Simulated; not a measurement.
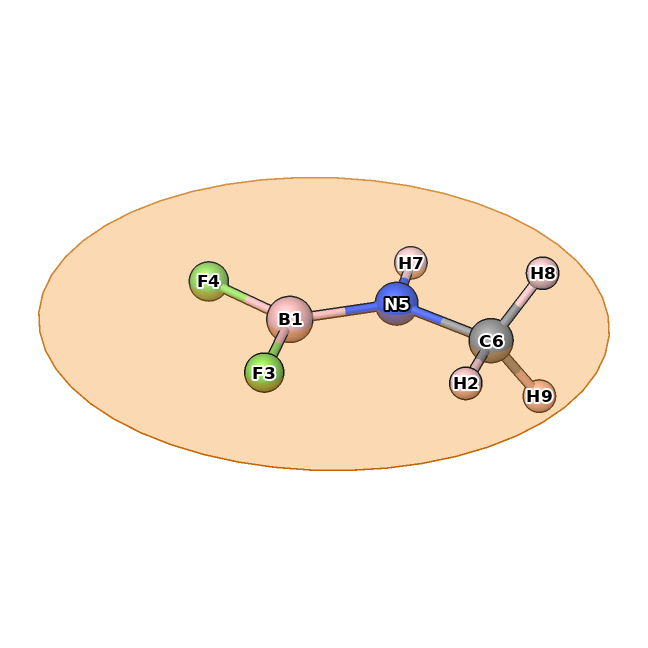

A disc through the centre of mass is drawn in. Atoms fade into the background with distance from the viewer. The computed structure is the end point of a PBE0-D4/def2-TZVP optimisation.

Is the plane of the disc a mirror plane of the structure?

Answer. Yes. The reflection leaves B1, H2, F3, F4, N5, C6, H7 in place and moves H8 ↔ H9. The point group is Cs.

Run time: the PBE0-D4/def2-TZVP run behind this (9 atoms in its input) needed 43 s of wall time on 4 threads (processor not recorded). The program was a development build.
